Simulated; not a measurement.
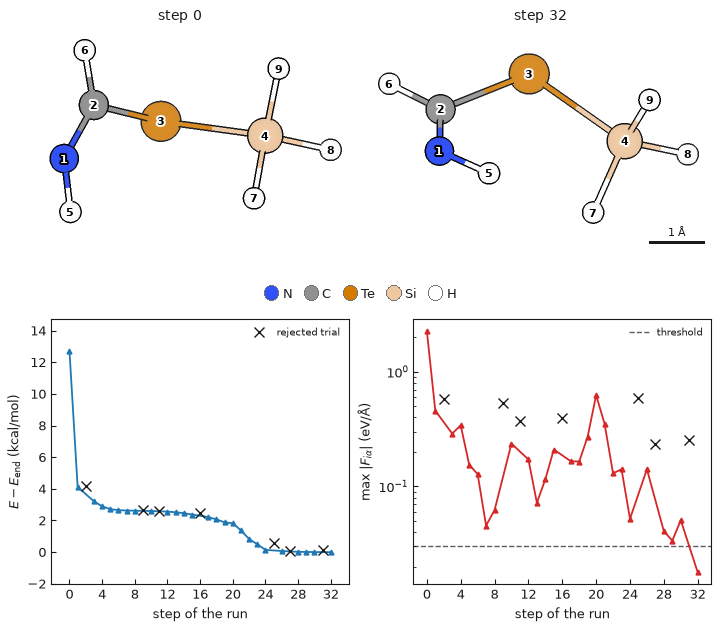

First and last geometry of a relaxation of CH$_{5}$NSiTe (coarse preliminary run), with the history of the run. A ball-and-stick model, seen at a tilt.

The start comes from a force field.

Theory: RKS PBE-D4/def2-SVP.

The input:
```yaml
crystal:
  periodic: [false, false, false]
  atoms:
    - {symbol: N, position_ang: [0.295300, 1.726200, -1.373400]}
    - {symbol: C, position_ang: [0.794200, 1.405600, -0.286900]}
    - {symbol: Te, position_ang: [1.566800, -0.541900, -0.082500]}
    - {symbol: Si, position_ang: [-0.536800, -1.349800, 0.717200]}
    - {symbol: H, position_ang: [0.185800, 1.115000, -2.200200]}
    - {symbol: H, position_ang: [0.852900, 2.119500, 0.542900]}
    - {symbol: H, position_ang: [-1.590300, -1.125700, -0.322100]}
    - {symbol: H, position_ang: [-0.489000, -2.781900, 1.007400]}
    - {symbol: H, position_ang: [-0.990200, -0.613300, 1.980400]}
basis:
  gaussian: {orbitals: def2-SVP}
hamiltonian: {xc: pbe, dispersion: d4}
relax: {f_tol: 0.03, max_steps: 200}
```

Launched with:
```bash
dft run in.yaml --threads 4 --pin off --events-out ev --progress --plain --max-ram 10444MiB
```

What do the curves and the structures tell?

It converged. After 25 accepted moves (32 points after the start) the energy has fallen by 12.7 kcal/mol. Largest force component: 2.3 eV/Å at the start, 0.018 eV/Å at the end. The line search rejected the trial steps at points 2, 9, 11, 16, 25, 27, 31 of the run, counted from 0. The largest moves after the best rigid fit, 1.54 Å, are those of H5 and H6. Largest moves by element: H 1.54 Å, Te 0.90 Å, N 0.42 Å, C 0.34 Å, Si 0.11 Å. Some distances before and after: Te3–Si4 2.391 → 2.516 Å, C2–Te3 2.105 → 2.199 Å, Si4–H8 1.462 → 1.501 Å, Si4–H9 1.531 → 1.504 Å. Among the angles between lasting bonds that change: N1–C2–Te3 118.2° → 132.0°, Te3–C2–H6 120.6° → 108.4°, C2–N1–H5 126.3° → 115.0°. Among other motions, groups turn about C2–Te3 by about 90°, Te3–Si4 by about 25°.

Timing: the run behind this (9 atoms in its input) needed 30 s on 4 threads of Arm Neoverse V2. The host was shared with other jobs. The program was a development build.
